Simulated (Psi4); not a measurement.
**Excited-state calculation of Si2H6O**

The run: excited-state calculation of Si2H6O, SMILES [SiH3]O[SiH3]. Method and program: TDHF/def2-TZVPD, RHF (Psi4 1.11).

The geometry comes from this level: PBE0-D4/def2-TZVP.

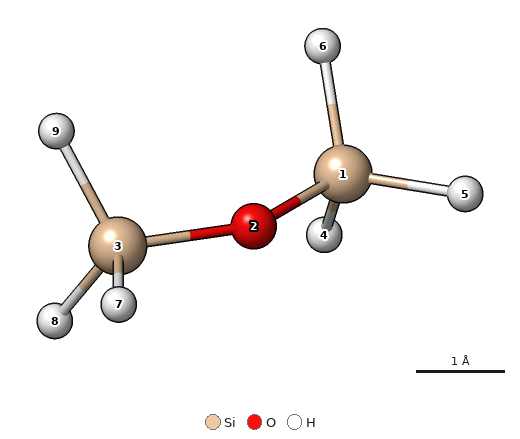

*The input geometry (ball-and-stick view, seen at a tilt; atoms are numbered from 1 in the order of the input).*

Results in brief

| quantity | value |
| --- | --- |
| outcome | converged |
| total energy | −656.366376 hartree |
| basis functions | 180 |
| HOMO | −12.27 eV |
| LUMO | 1.65 eV |
| dipole moment | 0.34 D |
| lowest excitation | 8.59 eV |
| hardware | 1 thread of Intel Xeon @ 3.00GHz (Skylake/Cascade Lake), 16 GiB of memory available, shared host |
| wall time | 7.2 s |
| peak memory | 0.35 GiB |

The input (input.inp)
```python
memory 1600 MB

molecule m {
  Si    -1.34225357     1.98923910    -1.73764097
  O      0.80417295     0.17194618    -0.46370100
  Si     1.46561489    -1.96306640     1.66626601
  H     -3.37745081     0.42817415    -2.88307956
  H     -0.11459299     3.53836099    -3.72317621
  H     -2.46830357     3.67128433     0.21038321
  H      4.20326113    -2.53814785     1.51179980
  H     -0.01759335    -4.30026077     1.18822199
  H      0.84714532    -0.99752973     4.23092672
  units bohr
  symmetry c1
}

set globals {
  basis def2-TZVPD
  puream true
  scf_type df
  save_jk true
}

from psi4.driver.procrouting.response.scf_response import tdscf_excitations
E, wfn = energy("scf", return_wfn=True)
states = tdscf_excitations(wfn, states=2, tda=False)
```

Run as:
```bash
psi4 -n 1 input.inp input.out
```

Log
```
Psi4 1.11 release

   => Loading Basis Set <=

    Name: DEF2-TZVPD
    Role: ORBITAL
    Keyword: BASIS

         ---------------------------------------------------------
                                   SCF
                              RHF Reference
                        1 Threads,   1525 MiB Core
         ---------------------------------------------------------

  ==> Geometry <==

    Molecular point group: c1
    Full point group: C1

    Geometry (in Bohr), charge = 0, multiplicity = 1:

       Center              X                  Y                   Z               Mass
    ------------   -----------------  -----------------  -----------------  -----------------
         SI          -1.539433061689     1.947149263585    -1.623859762252    27.976926534650
         O            0.606993458311     0.129856343585    -0.349919792252    15.994914619570
         SI           1.268435398311    -2.005156236415     1.780047217748    27.976926534650
         H           -3.574630301689     0.386084313585    -2.769298352252     1.007825032230
         H           -0.311772481689     3.496271153585    -3.609395002252     1.007825032230
         H           -2.665483061689     3.629194493585     0.324164417748     1.007825032230
         H            4.006081638311    -2.580237686415     1.625581007748     1.007825032230
         H           -0.214772841689    -4.342350606415     1.302003197748     1.007825032230
         H            0.649965828311    -1.039619566415     4.344707927748     1.007825032230

  Running in c1 symmetry.

  Rotational constants: A =      1.17031  B =      0.09971  C =      0.09820 [cm^-1]
  Rotational constants: A =  35084.94303  B =   2989.26809  C =   2943.99545 [MHz]
  Nuclear repulsion =  159.419028903609188

  Charge       = 0
  Multiplicity = 1
  Electrons    = 42
  Nalpha       = 21
  Nbeta        = 21

  ==> Algorithm <==

  SCF Algorithm Type is DF.
  DIIS enabled.
  MOM disabled.
  Fractional occupation disabled.
  Guess Type is SAD.
  Energy threshold   = 1.00e-06
  Density threshold  = 1.00e-06
  Integral threshold = 1.00e-12

  ==> Primary Basis <==

  Basis Set: DEF2-TZVPD
    Blend: DEF2-TZVPD
    Number of shells: 74
    Number of basis functions: 180
    Number of Cartesian functions: 198
    Spherical Harmonics?: true
    Max angular momentum: 3

   => Loading Basis Set <=

    Name: (DEF2-TZVPD AUX)
    Role: JKFIT
    Keyword: DF_BASIS_SCF

  ==> Integral Setup <==

  DFHelper Memory: AOs need 0.112 GiB; user supplied 1.118 GiB.
  SCF_SUBTYPE=INCORE selected. In-core MEM_DF algorithm will be used.
  Using in-core AOs.

  ==> MemDFJK: Density-Fitted J/K Matrices <==

    J tasked:                   Yes
    K tasked:                   Yes
    wK tasked:                   No
    Memory [MiB]:              1144
    Algorithm:                 Core
    Schwarz Cutoff:           1E-12
    Mask sparsity (%):       2.0494
    Fitting Condition:        1E-10

   => Auxiliary Basis Set <=

  Basis Set: (DEF2-TZVPD AUX)
    Blend: DEF2-UNIVERSAL-JKFIT
    Number of shells: 137
    Number of basis functions: 441
    Number of Cartesian functions: 523
    Spherical Harmonics?: true
    Max angular momentum: 4

  Minimum eigenvalue in the overlap matrix is 1.3000069236E-04.
  Reciprocal condition number of the overlap matrix is 1.4260384763E-05.
    Using symmetric orthogonalization.

  ==> Pre-Iterations <==

  SCF Guess: Superposition of Atomic Densities via on-the-fly atomic UHF (no occupation information).

   -------------------------
    Irrep   Nso     Nmo
   -------------------------
     A        180     180
   -------------------------
    Total     180     180
   -------------------------

  ==> Iterations <==

                           Total Energy        Delta E     RMS |[F,P]|

   @DF-RHF iter SAD:  -655.50923512535235   -6.55509e+02   0.00000e+00
   @DF-RHF iter   1:  -656.25498881054216   -7.45754e-01   2.75110e-03 ADIIS/DIIS
   @DF-RHF iter   2:  -656.32698481525699   -7.19960e-02   1.82818e-03 ADIIS/DIIS
   @DF-RHF iter   3:  -656.36457576049713   -3.75909e-02   2.53070e-04 ADIIS/DIIS
   @DF-RHF iter   4:  -656.36627477357524   -1.69901e-03   5.09156e-05 DIIS
   @DF-RHF iter   5:  -656.36637168030757   -9.69067e-05   8.97427e-06 DIIS
   @DF-RHF iter   6:  -656.36637567430978   -3.99400e-06   1.56854e-06 DIIS
   @DF-RHF iter   7:  -656.36637577090426   -9.65945e-08   3.11816e-07 DIIS
  Energy and wave function converged.

  ==> Post-Iterations <==

    Orbital Energies [Eh]
    ---------------------

    Doubly Occupied:

       1A    -68.796702     2A    -68.796701     3A    -20.558578
       4A     -6.142376     5A     -6.142370     6A     -4.249663
       7A     -4.249660     8A     -4.248967     9A     -4.248955
      10A     -4.248952    11A     -4.248947    12A     -1.340899
      13A     -0.793382    14A     -0.681546    15A     -0.596150
      16A     -0.588118    17A     -0.587358    18A     -0.485937
      19A     -0.485396    20A     -0.454243    21A     -0.451080

    Virtual:

      22A      0.060817    23A      0.068305    24A      0.079795
      25A      0.099903    26A      0.100774    27A      0.129749
      28A      0.131534    29A      0.134317    30A      0.137654
      31A      0.143029    32A      0.160057    33A      0.160379
      34A      0.167494    35A      0.177729    36A      0.206595
      37A      0.231370    38A      0.243736    39A      0.249040
      40A      0.249590    41A      0.258275    42A      0.266053
      43A      0.268261    44A      0.282574    45A      0.284241
      46A      0.285080    47A      0.295324    48A      0.312367
      49A      0.327096    50A      0.342881    51A      0.346278
      52A      0.352833    53A      0.355743    54A      0.364814
      55A      0.381055    56A      0.392631    57A      0.401797
      58A      0.404555    59A      0.417742    60A      0.425754
      61A      0.437367    62A      0.472657    63A      0.478654
      64A      0.491438    65A      0.504719    66A      0.514288
      67A      0.518135    68A      0.553380    69A      0.556825
      70A      0.570956    71A      0.592198    72A      0.592797
      73A      0.599352    74A      0.619785    75A      0.624188
      76A      0.638774    77A      0.649719    78A      0.651237
      79A      0.690395    80A      0.692944    81A      0.707821
      82A      0.759952    83A      0.793322    84A      0.801837
      85A      0.816566    86A      0.858267    87A      0.863404
      88A      0.902630    89A      0.919425    90A      0.947054
      91A      0.990610    92A      1.054898    93A      1.061186
      94A      1.068557    95A      1.201693    96A      1.207392
      97A      1.219196    98A      1.283956    99A      1.307228
     100A      1.311121   101A      1.311572   102A      1.325788
     103A      1.377676   104A      1.384453   105A      1.388998
     106A      1.410096   107A      1.419486   108A      1.437253
     109A      1.445630   110A      1.453947   111A      1.457779
     112A      1.463997   113A      1.493832   114A      1.550151
     115A      1.618411   116A      1.653155   117A      1.675453
     118A      1.689496   119A      1.718566   120A      1.751644
     121A      1.815051   122A      1.847586   123A      1.854550
     124A      1.901178   125A      1.960428   126A      2.038632
     127A      2.109227   128A      2.130500   129A      2.174782
     130A      2.188670   131A      2.200564   132A      2.211781
     133A      2.229067   134A      2.320281   135A      2.327225
     136A      2.328618   137A      2.359195   138A      2.364901
     139A      2.390307   140A      2.413166   141A      2.557173
     142A      2.623695   143A      2.713231   144A      2.792226
     145A      2.816927   146A      2.874709   147A      2.875381
     148A      2.958302   149A      3.032850   150A      3.184923
     151A      3.235032   152A      3.290440   153A      3.329366
     154A      3.334011   155A      3.353267   156A      3.362382
     157A      3.418007   158A      4.052945   159A      4.114125
     160A      5.593630   161A      5.600583   162A      5.670026
     163A      5.692985   164A      5.795715   165A      5.844756
     166A      5.888758   167A      6.901270   168A      6.925113
     169A      6.926543   170A      6.952495   171A      6.988659
     172A      6.996594   173A      7.198736   174A      7.248690
     175A      7.270939   176A      7.407528   177A      7.673209
     178A     12.039934   179A     12.079871   180A     45.595836

    Final Occupation by Irrep:
              A
    DOCC [    21 ]
    NA   [    21 ]
    NB   [    21 ]

  @DF-RHF Final Energy:  -656.36637577090426

   => Energetics <=

    Nuclear Repulsion Energy =            159.4190289036091883
    One-Electron Energy =               -1226.7788592547778990
    Two-Electron Energy =                 410.9934545802644834
    Total Energy =                       -656.3663757709042557

Computation Completed

Properties will be evaluated at   0.000000,   0.000000,   0.000000 [a0]

Properties computed using the SCF density matrix

 Multipole Moments:

 ------------------------------------------------------------------------------------
     Multipole            Electronic (a.u.)      Nuclear  (a.u.)        Total (a.u.)
 ------------------------------------------------------------------------------------

 L = 1.  Multiply by 2.5417464519 to convert [e a0] to [Debye]
 Dipole X            :          0.9358512           -1.0486308           -0.1127797
 Dipole Y            :          0.1999613           -0.2239048           -0.0239434
 Dipole Z            :         -0.5398333            0.6050292            0.0651959
 Magnitude           :                                                    0.1324502

 ------------------------------------------------------------------------------------

	total time  =          2 seconds =       0.03 minutes

******************************************************************************************
**********                               WARNING                                **********
**********       The names of excited state variables changed between 1.5       **********
**********     and 1.6. For a quick solution, remove the symmetry specifier     **********
**********   from the variable name. For full details, see 'Notes on Psivars'   **********
**********                        in the documentation.                         **********
******************************************************************************************

         ---------------------------------------------------------
                         TDSCF excitation energies
         ---------------------------------------------------------

  ==> Options <==

     Residual threshold  : 1.0000e-04
     Initial guess       : denominators
     Reference           : RHF
     Solver type         : RPA (Hamiltonian)

  ==> Requested Excitations <==

      2 singlet states with A symmetry

  ==> Seeking the lowest 2 singlet states with A symmetry

                        Generalized Hamiltonian Solver

  ==> Options <==

    Max number of iterations        = 60
    Eigenvector tolerance           = 1.0000e-04
    Max number of expansion vectors = 400

  => Iterations <=
                              Max[D[value]]     Max[|R|]   # vectors
  HamiltonianSolver iter   1:   3.61588e-01  1.50733e-01      8
  HamiltonianSolver iter   2:   3.82430e-02  7.67710e-02     12
  HamiltonianSolver iter   3:   4.67074e-03  3.59200e-02     16
  HamiltonianSolver iter   4:   9.59690e-04  2.19981e-02     20
  HamiltonianSolver iter   5:   1.76454e-04  1.11530e-02     24
  HamiltonianSolver iter   6:   5.19958e-05  6.14014e-03     28
  HamiltonianSolver iter   7:   1.65883e-05  4.35095e-03     32
  HamiltonianSolver iter   8:   5.39151e-06  1.74532e-03     36
  HamiltonianSolver iter   9:   6.27543e-07  5.71255e-04     40
  HamiltonianSolver iter  10:   6.04902e-08  2.23072e-04     44
  HamiltonianSolver iter  11:   8.25062e-09  8.34533e-05     46      Converged

******************************************************************************************
**********                               WARNING                                **********
**********  Length-gauge rotatory strengths are **NOT** gauge-origin invariant  **********
******************************************************************************************

                                    Excitation Energy         Total Energy        Oscillator Strength             Rotatory Strength
     #   Sym: GS->ES (Trans)        au              eV              au          au (length)    au (velocity)    au (length)    au (velocity)
    ---- -------------------- --------------- --------------- --------------- --------------- --------------- --------------- ---------------
     1        A->A (1 A)       0.31581         8.59358        -656.05057       0.0078          0.0078         -0.0000         -0.0000
     2        A->A (1 A)       0.32023         8.71392        -656.04615       0.0115          0.0115          0.0000          0.0000

Contributing excitations and de-excitations
Only contributions with abs(coeff) > 1.00e-01 will be printed:

Excited State    1 (1 A):   0.31581 au   144.28 nm f = 0.0078
  Sums of squares: Xssq =  1.000732e+00; Yssq =  7.317987e-04; Xssq - Yssq =  1.000000e+00
     19a  ->  23a     0.128851 ( 1.660%)
     19a  ->  29a    -0.220707 ( 4.871%)
     19a  ->  31a    -0.103773 ( 1.077%)
     19a  ->  37a     0.123796 ( 1.533%)
     19a  ->  43a    -0.106680 ( 1.138%)
     21a  ->  22a    -0.248911 ( 6.196%)
     21a  ->  24a     0.782731 (61.267%)
     21a  ->  25a    -0.258968 ( 6.706%)
     21a  ->  36a     0.279994 ( 7.840%)

Excited State    2 (1 A):   0.32023 au   142.28 nm f = 0.0115
  Sums of squares: Xssq =  1.000641e+00; Yssq =  6.413235e-04; Xssq - Yssq =  1.000000e+00
     18a  ->  23a     0.125112 ( 1.565%)
     18a  ->  29a    -0.245576 ( 6.031%)
     18a  ->  31a    -0.151327 ( 2.290%)
     18a  ->  43a    -0.115682 ( 1.338%)
     20a  ->  22a    -0.258069 ( 6.660%)
     20a  ->  24a     0.791952 (62.719%)
     20a  ->  25a    -0.204725 ( 4.191%)
     20a  ->  36a     0.233173 ( 5.437%)
     20a  ->  38a    -0.134117 ( 1.799%)

******************************************************************************************
**********                               WARNING                                **********
**********       The names of excited state variables changed between 1.5       **********
**********     and 1.6. For a quick solution, remove the symmetry specifier     **********
**********   from the variable name. For full details, see 'Notes on Psivars'   **********
**********                        in the documentation.                         **********
******************************************************************************************

    Psi4 run time: 0:00:05.48
```

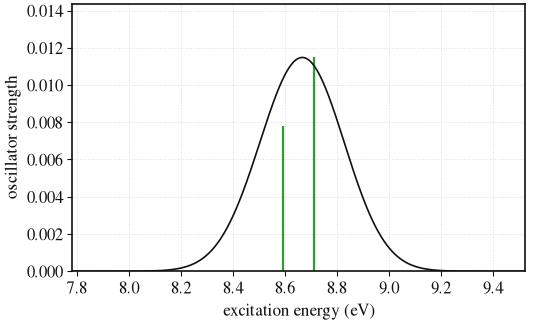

*Computed excitations as sticks (degenerate states added up, dark ones marked on the axis), with a Gaussian envelope of 0.35 eV full width at half maximum, scaled to the tallest.*

Of the 2 states the lowest lies at 8.59 eV (f = 0.008); the strongest line is at 8.71 eV, or 142 nm (f = 0.011).

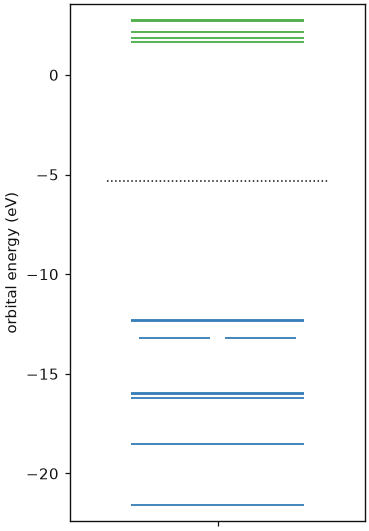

*Orbital energies near the frontier; the dotted line parts filled from empty levels, and levels within 0.02 eV of each other stand side by side.*

Highest filled −12.27 eV, lowest empty 1.65 eV, 13.92 eV apart.
